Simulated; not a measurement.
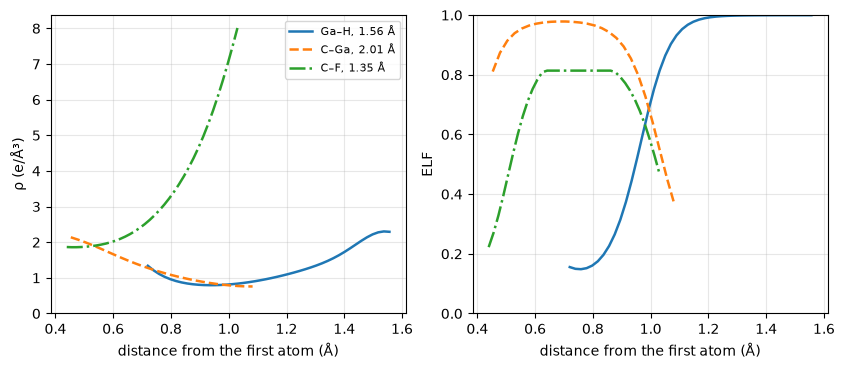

*CH2F3Ga. Electron density and ELF along straight lines between neighbouring atoms. The curves leave out the atomic cores.*

Geometry: r2SCAN-D4/def2-SVP.

Level of theory: RKS PBE0-D4/def2-TZVP.

```xyz
7

Ga    0.5933    1.0053    0.0014
H     2.1464    0.9049    0.0211
H    -0.2287    2.3233   -0.0982
C    -0.4347   -0.7263    0.0409
F     0.1794   -1.7157    0.7263
F    -0.5735   -1.1698   -1.2403
F    -1.6822   -0.6217    0.5488
```

### What can be read from the curves?

Ga–H (1.56 Å): the density is about 1 e/Å³ at the midpoint; the ELF climbs to about 1 towards the hydrogen.
C–Ga (2.01 Å): ρ at the midpoint is about 0.79 e/Å³; the ELF peaks at about 1 in the valence shell of C, 0.7 Å from its nucleus, and is about 0.65 at the midpoint.
C–F (1.35 Å): ρ is about 2.3 e/Å³ halfway, with its minimum of 1.9 e/Å³ about 0.5 Å from C; the ELF peaks at about 0.80 between the atoms (a polar covalent bond).

Run time: the PBE0-D4/def2-TZVP single point behind this (7 atoms in its input) took 2.2 s on 4 threads of Arm Neoverse V1. Command: `dft run in.yaml --threads 4 --pin off --events-out ev --progress --plain --max-ram 3916MiB`. The host was shared with other jobs. The program was a development build.
